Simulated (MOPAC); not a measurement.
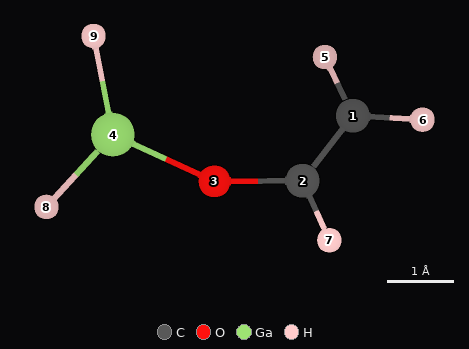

**Figure 1.** The starting structure (ball-and-stick view, seen at a tilt; atoms are numbered from 1 in the order of the input). Sticks mark near contacts.

## Geometry relaxation, with input and output: C₂H₅GaO (part 1 of 2)

System: C₂H₅GaO, SMILES C=C[O][GaH2].
Method: PM7, closed shell, dispersion built in (MOPAC 23.2.5).

The geometry comes from this level: GFN2-xTB.

**Input (job.mop)**
```
PM7 DISP CYCLES=200 GNORM=0.1 CHARGE=0 AUX(PRECISION=6) T=10M THREADS=1

C=C[O][GaH2]
C 0.455700 1 1.550490 1 -0.587170 1
C 0.908340 1 0.310450 1 -0.537880 1
O 0.208850 1 -0.746940 1 -0.057470 1
Ga -1.018430 1 -1.510260 1 0.878030 1
H -0.527580 1 1.795640 1 -0.216380 1
H 1.053510 1 2.343430 1 -0.996760 1
H 1.895080 1 0.042190 1 -0.902650 1
H -1.106850 1 -2.984140 1 0.450670 1
H -1.868630 1 -0.800860 1 1.969620 1
```

Run as:
```bash
mopac job.mop
```

**What the program printed**
```
MOPAC v23.2.5
PM7 CALCULATION RESULTS

 *  PM7        - The PM7 Hamiltonian to be used
 *
 *
 *
 *                 CHARGE ON SYSTEM = 0
 *
 *
 *
 *  THREADS=1  - MULTI-THREADING NOT USED
 *  CYCLES=    - DO A MAXIMUM OF 200 STEPS
 *  GNORM      - EXIT WHEN GRADIENT NORM DROPS BELOW 0.100
 *  AUX        - OUTPUT AUXILIARY INFORMATION
 *  DISP       - PRINT DISPERSION AND HYDROGEN BOND ENERGIES
PM7 DISP CYCLES=200 GNORM=0.1 CHARGE=0 AUX(PRECISION=6) T=10M THREADS=1

 C=C[O][GaH2]
   ATOM   CHEMICAL          X               Y               Z
  NUMBER   SYMBOL      (ANGSTROMS)     (ANGSTROMS)     (ANGSTROMS)

     1       C          0.45570000  *   1.55049000  *  -0.58717000  *
     2       C          0.90834000  *   0.31045000  *  -0.53788000  *
     3       O          0.20885000  *  -0.74694000  *  -0.05747000  *
     4      Ga         -1.01843000  *  -1.51026000  *   0.87803000  *
     5       H         -0.52758000  *   1.79564000  *  -0.21638000  *
     6       H          1.05351000  *   2.34343000  *  -0.99676000  *
     7       H          1.89508000  *   0.04219000  *  -0.90265000  *
     8       H         -1.10685000  *  -2.98414000  *   0.45067000  *
     9       H         -1.86863000  *  -0.80086000  *   1.96962000  *

          CARTESIAN COORDINATES

    NO.       ATOM           X           Y           Z

     1         C          0.4557      1.5505     -0.5872
     2         C          0.9083      0.3105     -0.5379
     3         O          0.2089     -0.7469     -0.0575
     4        Ga         -1.0184     -1.5103      0.8780
     5         H         -0.5276      1.7956     -0.2164
     6         H          1.0535      2.3434     -0.9968
     7         H          1.8951      0.0422     -0.9027
     8         H         -1.1069     -2.9841      0.4507
     9         H         -1.8686     -0.8009      1.9696

           Empirical Formula: C2 H5 O Ga  =     9 atoms

      MOLECULAR POINT GROUP   :   C1

      RHF CALCULATION, NO. OF DOUBLY OCCUPIED LEVELS = 11

          Geometry optimization using EF

          DIAGONAL MATRIX USED AS START HESSIAN
```

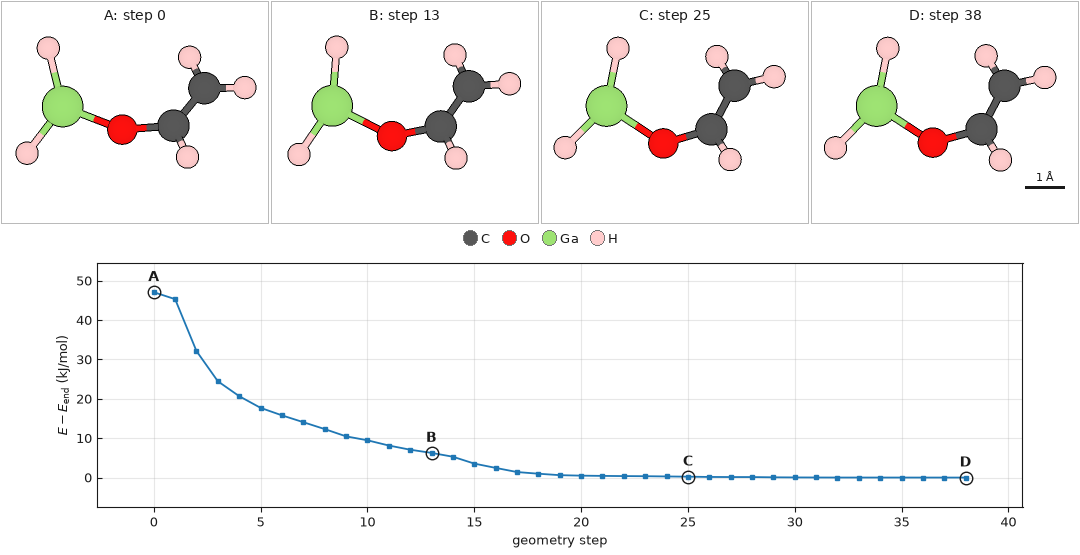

**Figure 2.** Frames of the relaxation (ball-and-stick view, seen at a tilt) above the curves, on which the letters mark them (steps are counted from 0).

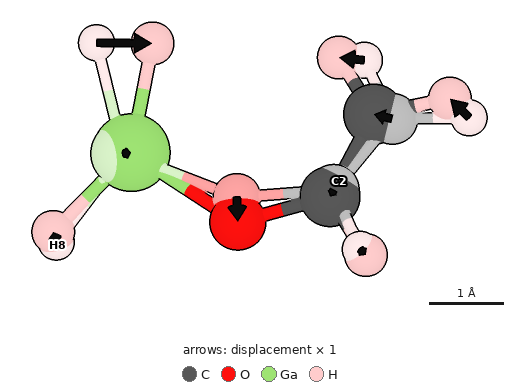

**Figure 3.** Start (faint) and end (solid) with the displacements as black arrows, at true length (ball-and-stick view, seen at a tilt). The two geometries are laid on each other by the best rigid fit. H9 moves most after the best rigid fit: 0.77 Å. By element the largest moves are H 0.77 Å, O 0.35 Å, C 0.26 Å, Ga 0.12 Å. Among the contacts that change: O3–Ga4 1.722 → 1.849 Å, C2–O3 1.356 → 1.314 Å, Ga4–H9 1.555 → 1.519 Å, C1–C2 1.321 → 1.341 Å. Among the angles that change: C2–O3–Ga4 155.0° → 131.8°, H8–Ga4–H9 127.0° → 144.6°, O3–Ga4–H9 124.7° → 112.7°. After 38 geometry steps the energy has fallen by 47.1 kJ/mol. The largest force component goes from 3.8 to 0.0019 eV/Å. (Atoms are counted from 1 in the order of the input.)

```
 CYCLE:     1 TIME:   0.004 TIME LEFT: 10.00M  GRAD.:   172.235 HEAT: -30.20113
 CYCLE:     2 TIME:   0.004 TIME LEFT: 10.00M  GRAD.:   173.423 HEAT: -30.62555
 CYCLE:     3 TIME:   0.000 TIME LEFT: 10.00M  GRAD.:   192.228 HEAT: -33.77834
 CYCLE:     4 TIME:   0.004 TIME LEFT: 10.00M  GRAD.:    61.541 HEAT: -35.61095
 CYCLE:     5 TIME:   0.004 TIME LEFT: 10.00M  GRAD.:    37.155 HEAT: -36.51698
 CYCLE:     6 TIME:   0.000 TIME LEFT: 10.00M  GRAD.:    22.705 HEAT: -37.22563
 CYCLE:     7 TIME:   0.004 TIME LEFT: 10.00M  GRAD.:    33.351 HEAT: -37.68121
 CYCLE:     8 TIME:   0.000 TIME LEFT: 10.00M  GRAD.:    29.608 HEAT: -38.09586
 CYCLE:     9 TIME:   0.004 TIME LEFT: 10.00M  GRAD.:    18.350 HEAT: -38.51433
 CYCLE:    10 TIME:   0.000 TIME LEFT: 10.00M  GRAD.:    18.984 HEAT: -38.95570
 CYCLE:    11 TIME:   0.004 TIME LEFT: 10.00M  GRAD.:    21.625 HEAT: -39.19445
 CYCLE:    12 TIME:   0.000 TIME LEFT: 10.00M  GRAD.:    17.049 HEAT: -39.51247
 CYCLE:    13 TIME:   0.004 TIME LEFT: 10.00M  GRAD.:    10.230 HEAT: -39.76696
 CYCLE:    14 TIME:   0.000 TIME LEFT: 10.00M  GRAD.:    13.915 HEAT: -39.96078
 CYCLE:    15 TIME:   0.004 TIME LEFT: 10.00M  GRAD.:    18.602 HEAT: -40.19320
 CYCLE:    16 TIME:   0.000 TIME LEFT: 10.00M  GRAD.:    20.609 HEAT: -40.60962
 CYCLE:    17 TIME:   0.004 TIME LEFT: 10.00M  GRAD.:    12.777 HEAT: -40.87057
 CYCLE:    18 TIME:   0.000 TIME LEFT: 10.00M  GRAD.:    11.558 HEAT: -41.12296
 CYCLE:    19 TIME:   0.000 TIME LEFT: 10.00M  GRAD.:    11.196 HEAT: -41.22389
 CYCLE:    20 TIME:   0.004 TIME LEFT: 10.00M  GRAD.:     8.038 HEAT: -41.31227
 CYCLE:    21 TIME:   0.000 TIME LEFT: 10.00M  GRAD.:     2.959 HEAT: -41.34192
 CYCLE:    22 TIME:   0.004 TIME LEFT: 10.00M  GRAD.:     2.348 HEAT: -41.35721
 CYCLE:    23 TIME:   0.004 TIME LEFT: 10.00M  GRAD.:     1.889 HEAT: -41.36832
 CYCLE:    24 TIME:   0.000 TIME LEFT: 10.00M  GRAD.:     1.999 HEAT: -41.37562
 CYCLE:    25 TIME:   0.000 TIME LEFT: 10.00M  GRAD.:     2.397 HEAT: -41.39033
 CYCLE:    26 TIME:   0.004 TIME LEFT: 10.00M  GRAD.:     2.423 HEAT: -41.40469
 CYCLE:    27 TIME:   0.000 TIME LEFT: 10.00M  GRAD.:     1.896 HEAT: -41.42111
 CYCLE:    28 TIME:   0.004 TIME LEFT: 10.00M  GRAD.:     1.633 HEAT: -41.42702
 CYCLE:    29 TIME:   0.000 TIME LEFT: 10.00M  GRAD.:     4.312 HEAT: -41.42806
 CYCLE:    30 TIME:   0.004 TIME LEFT: 10.00M  GRAD.:     2.200 HEAT: -41.44297
 CYCLE:    31 TIME:   0.000 TIME LEFT: 10.00M  GRAD.:     1.118 HEAT: -41.45017
 CYCLE:    32 TIME:   0.004 TIME LEFT: 10.00M  GRAD.:     1.288 HEAT: -41.45391
 CYCLE:    33 TIME:   0.000 TIME LEFT: 10.00M  GRAD.:     0.491 HEAT: -41.45669
 CYCLE:    34 TIME:   0.004 TIME LEFT: 10.00M  GRAD.:     0.354 HEAT: -41.45688
 CYCLE:    35 TIME:   0.000 TIME LEFT: 10.00M  GRAD.:     0.348 HEAT: -41.45713
 CYCLE:    36 TIME:   0.004 TIME LEFT: 10.00M  GRAD.:     0.392 HEAT: -41.45738
 CYCLE:    37 TIME:   0.000 TIME LEFT: 10.00M  GRAD.:     0.383 HEAT: -41.45776
 CYCLE:    38 TIME:   0.000 TIME LEFT: 10.00M  GRAD.:     0.278 HEAT: -41.45791
 CYCLE:    39 TIME:   0.004 TIME LEFT: 10.00M  GRAD.:     0.099 HEAT: -41.45799

     GRADIENT =  0.09914 IS LESS THAN CUTOFF =  0.10000

 -------------------------------------------------------------------------------
 PM7 DISP CYCLES=200 GNORM=0.1 CHARGE=0 AUX(PRECISION=6) T=10M THREADS=1

 C=C[O][GaH2]

     GEOMETRY OPTIMISED USING EIGENVECTOR FOLLOWING (EF).
     SCF FIELD WAS ACHIEVED

                              PM7 CALCULATION

          FINAL HEAT OF FORMATION =        -41.45799 KCAL/MOL =    -173.46023 KJ/MOL

          TOTAL ENERGY            =     -15410.64931 KCAL/MOL = ELECTRONIC ENERGY + CORE-CORE REPULSION
          ENERGY OF ATOMS         =      15369.39717 KCAL/MOL
                              SUM =        -41.25214 KCAL/MOL
          DISPERSION ENERGY       =         -0.20585 KCAL/MOL
                              SUM =        -41.45799 KCAL/MOL = FINAL HEAT OF FORMATION

          TOTAL ENERGY            =       -668.26900 EV
          ELECTRONIC ENERGY       =      -1915.12220 EV
          CORE-CORE REPULSION     =       1246.85320 EV
          COSMO AREA              =        113.59 SQUARE ANGSTROMS
          COSMO VOLUME            =         98.84 CUBIC ANGSTROMS

          GRADIENT NORM           =          0.09914          =       0.03305 PER ATOM
          IONIZATION POTENTIAL    =          8.933570 EV
          HOMO LUMO ENERGIES (EV) =         -8.934  0.626
          NO. OF FILLED LEVELS    =         11
          MOLECULAR WEIGHT        =        114.7959         POINT GROUP:  C1

          MOLECULAR DIMENSIONS (Angstroms)

            Atom       Atom       Distance
            H     8    H     6     5.73537
            H     9    H     7     3.88366
            H     9    H     5     0.62330

          SCF CALCULATIONS        =         42

          WALL-CLOCK TIME         =      0.090 SECONDS
          COMPUTATION TIME        =      0.089 SECONDS

   ATOM   CHEMICAL          X               Y               Z
  NUMBER   SYMBOL      (ANGSTROMS)     (ANGSTROMS)     (ANGSTROMS)

     1       C          0.29995716  *   1.42392897  *  -0.40259067  *
     2       C          0.90759856  *   0.23819986  *  -0.55025645  *
     3       O          0.42709564  *  -0.93098126  *  -0.19112118  *
     4      Ga         -1.03006780  *  -1.39891632  *   0.84645473  *
     5       H         -0.66096440  *   1.57648416  *   0.03976332  *
     6       H          0.74386187  *   2.34312393  *  -0.73376627  *
     7       H          1.88640507  *   0.08127734  *  -1.01180131  *
     8       H         -1.10056463  *  -2.90505093  *   0.66238948  *
     9       H         -1.65574721  *  -0.20615384  *   1.54859383  *

                             CARTESIAN COORDINATES

   1    C        0.299957159     1.423928967    -0.402590670
   2    C        0.907598559     0.238199859    -0.550256452
   3    O        0.427095639    -0.930981256    -0.191121178
   4   Ga       -1.030067798    -1.398916319     0.846454733
   5    H       -0.660964396     1.576484159     0.039763325
   6    H        0.743861873     2.343123928    -0.733766270
   7    H        1.886405073     0.081277340    -1.011801307
   8    H       -1.100564632    -2.905050930     0.662389482
   9    H       -1.655747208    -0.206153836     1.548593832

           Empirical Formula: C2 H5 O Ga  =     9 atoms

      MOLECULAR POINT GROUP   :   C1

                  EIGENVALUES
 -28.84724 -25.12391 -21.26870 -18.31138 -15.94343 -14.92187 -13.37866 -12.42627
 -11.92497 -10.71086  -8.93357   0.62615   1.87049   2.01894   3.37277   3.78431
   5.44404   5.94464   6.38021   6.92753   7.56036

              NET ATOMIC CHARGES AND DIPOLE CONTRIBUTIONS

  ATOM NO.   TYPE          CHARGE      No. of ELECS.   s-Pop       p-Pop
    1          C          -0.587919        4.5879     1.07551     3.51241
    2          C           0.288588        3.7114     1.09901     2.61240
    3          O          -0.688872        6.6889     1.79605     4.89283
    4         Ga           0.430008        2.5700     1.20954     1.36045
    5          H           0.151390        0.8486     0.84861
    6          H           0.160421        0.8396     0.83958
    7          H           0.132153        0.8678     0.86785
    8          H           0.063138        0.9369     0.93686
    9          H           0.051092        0.9489     0.94891
 DIPOLE           X         Y         Z       TOTAL
 POINT-CHG.    -2.580    -1.428     2.157     3.653
 HYBRID         0.470     0.106    -0.386     0.617
 SUM           -2.110    -1.322     1.771     3.056

          ATOMIC ORBITAL ELECTRON POPULATIONS

     Atom    s        px        py        pz
    1  C   1.07551   1.17106   1.07466   1.26669
    2  C   1.09901   0.95059   0.80892   0.85289
    3  O   1.79605   1.69361   1.45850   1.74071
    4 Ga   1.20954   0.28249   0.83685   0.24111
    5  H   0.84861
    6  H   0.83958
    7  H   0.86785
    8  H   0.93686
    9  H   0.94891

 *                    *
 * JOB ENDED NORMALLY *
 *                    *

 TOTAL JOB TIME:             0.09 SECONDS

 == MOPAC DONE ==
```

**Trajectory as extended XYZ (Å, eV, eV/Å), 39 frames, from step=0 to step=38**
```
9
Properties=species:S:1:pos:R:3:forces:R:3 step=0 energy=-1.30964
C     0.4557    1.5505   -0.5872   -1.3951   2.1769   0.1833
C     0.9083    0.3105   -0.5379   -0.0395  -3.8098   0.8643
O     0.2089   -0.7469   -0.0575    3.0905   2.6068  -2.2040
Ga   -1.0184   -1.5103    0.8780   -2.4303  -1.2738   1.8172
H    -0.5276    1.7956   -0.2164    0.1231   0.3539  -0.1257
H     1.0535    2.3434   -0.9968   -0.2408   0.2060   0.0494
H     1.8951    0.0422   -0.9026   -0.0211  -0.6917   0.1306
H    -1.1068   -2.9841    0.4507    0.2537   0.3539  -0.1081
H    -1.8686   -0.8009    1.9696    0.6596   0.0778  -0.6070
9
Properties=species:S:1:pos:R:3:forces:R:3 step=1 energy=-1.32805
C     0.4437    1.5840   -0.5888    0.9047  -3.6785   0.4157
C     0.9125    0.2604   -0.5244   -0.0111   5.6952  -1.0609
O     0.2479   -0.7067   -0.0984   -1.0572  -2.2710   0.8461
Ga   -1.0355   -1.5236    0.8949   -0.5332  -0.2728   0.2364
H    -0.5257    1.8011   -0.2211   -0.0843   0.4166  -0.0597
H     1.0518    2.3473   -0.9970   -0.1275   0.2408   0.0031
H     1.8965    0.0339   -0.8996    0.2908  -0.5669   0.0093
H    -1.1022   -2.9788    0.4476    0.2544   0.0895  -0.1943
H    -1.8614   -0.7993    1.9562    0.3634   0.3472  -0.1958
9
Properties=species:S:1:pos:R:3:forces:R:3 step=2 energy=-1.46477
C     0.4492    1.5474   -0.5780   -1.7263   5.6322  -0.3572
C     0.9195    0.3211   -0.5368    2.1863  -4.5854  -0.0082
O     0.2681   -0.7082   -0.1301   -1.1281  -1.8115   0.9944
Ga   -1.0529   -1.5354    0.9165    0.8429   0.1313  -1.1062
H    -0.5242    1.8152   -0.2330   -0.0630   0.2441  -0.0108
H     1.0506    2.3560   -0.9969   -0.4236  -0.0966   0.2351
H     1.9022    0.0144   -0.8913    0.2284  -0.1664  -0.0287
H    -1.0955   -2.9709    0.4350    0.2360  -0.1230  -0.2005
H    -1.8526   -0.7896    1.9249   -0.1526   0.7753   0.4822
9
Properties=species:S:1:pos:R:3:forces:R:3 step=3 energy=-1.54424
C     0.4411    1.5773   -0.5793    0.8104  -1.5645  -0.0643
C     0.9322    0.3101   -0.5428   -1.3639   0.6676   0.4668
O     0.2552   -0.7330   -0.1143    0.2617   0.0672  -0.0147
Ga   -1.0486   -1.5324    0.9115    0.2858  -0.0413  -0.5894
H    -0.5251    1.8190   -0.2332   -0.2623   0.3108   0.0672
H     1.0474    2.3563   -0.9947   -0.2284   0.2544   0.0810
H     1.9042    0.0111   -0.8918    0.2844  -0.2416  -0.0592
H    -1.0936   -2.9714    0.4327    0.2187  -0.0731  -0.1724
H    -1.8525   -0.7815    1.9294   -0.0065   0.6205   0.2850
9
Properties=species:S:1:pos:R:3:forces:R:3 step=4 energy=-1.58353
C     0.4445    1.5690   -0.5870    0.1379  -0.9680   0.3011
C     0.9135    0.3025   -0.5239   -0.0628   0.7890  -0.3048
O     0.2531   -0.7362   -0.1086    0.1061  -0.2511   0.0715
Ga   -1.0409   -1.5278    0.9019   -0.4211   0.0257   0.1690
H    -0.5303    1.8293   -0.2284    0.0563   0.1978  -0.0912
H     1.0410    2.3633   -0.9906   -0.1846   0.0709   0.0539
H     1.9080    0.0043   -0.8983   -0.2408  -0.1191   0.1998
H    -1.0898   -2.9733    0.4262    0.2021   0.0593  -0.1247
H    -1.8522   -0.7601    1.9516    0.4071   0.1955  -0.2747
9
Properties=species:S:1:pos:R:3:forces:R:3 step=5 energy=-1.61426
C     0.4424    1.5591   -0.5738   -0.0857   0.1174  -0.1536
C     0.9045    0.3038   -0.5443    0.1144  -0.2579   0.3340
O     0.2617   -0.7449   -0.0988    0.2355   0.0471  -0.1775
Ga   -1.0411   -1.5257    0.9025   -0.4272  -0.1135   0.0744
H    -0.5330    1.8477   -0.2392    0.0556   0.0503   0.0170
H     1.0307    2.3730   -0.9816   -0.2205  -0.1552   0.1517
H     1.9063   -0.0065   -0.8820   -0.2196  -0.0455   0.0215
H    -1.0800   -2.9712    0.4057    0.1750   0.1958  -0.0302
H    -1.8416   -0.7333    1.9391    0.3724   0.1616  -0.2374
9
Properties=species:S:1:pos:R:3:forces:R:3 step=6 energy=-1.63401
C     0.4398    1.5548   -0.5806   -0.5784   0.5198   0.2400
C     0.9004    0.3082   -0.5373    0.3495  -0.9246   0.1754
O     0.2703   -0.7568   -0.1085    0.0127   0.0409  -0.0124
Ga   -1.0435   -1.5259    0.9090   -0.0554  -0.1448  -0.3759
H    -0.5336    1.8650   -0.2369    0.1305  -0.1035  -0.0602
H     1.0170    2.3733   -0.9548    0.0355   0.0802  -0.0767
H     1.8996   -0.0158   -0.8786   -0.1803   0.0725   0.0283
H    -1.0681   -2.9597    0.3843    0.1407   0.1309   0.0149
H    -1.8229   -0.7043    1.9114    0.1452   0.3286   0.0665
9
Properties=species:S:1:pos:R:3:forces:R:3 step=7 energy=-1.65199
C     0.4275    1.5440   -0.5693   -0.0796   0.8334  -0.0367
C     0.8995    0.3003   -0.5286    0.3225  -0.4017  -0.0154
O     0.2767   -0.7633   -0.1170   -0.2983  -0.4293   0.2431
Ga   -1.0429   -1.5231    0.9078   -0.0256   0.1489  -0.3025
H    -0.5317    1.8750   -0.2450   -0.1410  -0.1474   0.0791
H     1.0061    2.3782   -0.9511   -0.0814  -0.2446   0.0503
H     1.8892   -0.0197   -0.8769    0.0448   0.0903  -0.0203
H    -1.0545   -2.9435    0.3757    0.1005  -0.0953  -0.0289
H    -1.8028   -0.6641    1.8978    0.1582   0.2456   0.0312
9
Properties=species:S:1:pos:R:3:forces:R:3 step=8 energy=-1.67014
C     0.4196    1.5424   -0.5635    0.0576   0.4106   0.0002
C     0.8979    0.2969   -0.5218    0.0459  -0.3317  -0.0147
O     0.2793   -0.7781   -0.1168   -0.0432  -0.0671   0.0635
Ga   -1.0419   -1.5194    0.9041   -0.2048   0.2538  -0.0683
H    -0.5346    1.8763   -0.2417   -0.2453  -0.1483   0.1234
H     0.9947    2.3720   -0.9464    0.0023  -0.1422   0.0065
H     1.8820   -0.0196   -0.8791    0.1195   0.0898  -0.0170
H    -1.0404   -2.9358    0.3676    0.0542  -0.1544  -0.0132
H    -1.7812   -0.6216    1.8868    0.2138   0.0896  -0.0803
9
Properties=species:S:1:pos:R:3:forces:R:3 step=9 energy=-1.68928
C     0.4069    1.5378   -0.5490    0.1291  -0.3380   0.0451
C     0.8910    0.2829   -0.5149   -0.1270   0.4838  -0.1093
O     0.2871   -0.7984   -0.1146    0.1277   0.0493  -0.0771
Ga   -1.0409   -1.5091    0.8978   -0.3200  -0.0910  -0.0342
H    -0.5485    1.8686   -0.2191   -0.1454  -0.1824   0.1037
H     0.9762    2.3591   -0.9451    0.0491  -0.0606   0.0075
H     1.8738   -0.0124   -0.8835    0.1857   0.0378  -0.0357
H    -1.0140   -2.9341    0.3548   -0.0224   0.0629   0.1261
H    -1.7378   -0.5506    1.8495    0.1231   0.0381  -0.0260
9
Properties=species:S:1:pos:R:3:forces:R:3 step=10 energy=-1.69963
C     0.4013    1.5373   -0.5407    0.0508  -0.5761   0.0608
C     0.8898    0.2822   -0.5183   -0.1698   0.3972  -0.0098
O     0.2967   -0.8068   -0.1132    0.1653   0.1731  -0.1303
Ga   -1.0454   -1.5079    0.8934   -0.2663   0.2625   0.1129
H    -0.5576    1.8556   -0.1988   -0.0457  -0.1601   0.0653
H     0.9689    2.3498   -0.9447    0.0570   0.0805  -0.0053
H     1.8750   -0.0076   -0.8890    0.1377   0.0536  -0.0459
H    -1.0011   -2.9284    0.3684   -0.0575  -0.1519   0.0531
H    -1.7139   -0.5109    1.8344    0.1284  -0.0788  -0.1007
9
Properties=species:S:1:pos:R:3:forces:R:3 step=11 energy=-1.71342
C     0.3899    1.5310   -0.5279    0.1155  -0.5612   0.0190
C     0.8903    0.2814   -0.5202   -0.0726   0.1657  -0.0095
O     0.3114   -0.8183   -0.1155    0.1665   0.2148  -0.1362
Ga   -1.0518   -1.5006    0.8878   -0.0404   0.1856   0.0038
H    -0.5698    1.8263   -0.1654    0.0134  -0.0732   0.0158
H     0.9609    2.3403   -0.9425   -0.0772   0.0992   0.0613
H     1.8810    0.0034   -0.9038   -0.0232   0.0776   0.0090
H    -0.9863   -2.9347    0.3925   -0.1033  -0.0654   0.0767
H    -1.6821   -0.4674    1.8082    0.0212  -0.0431  -0.0398
```
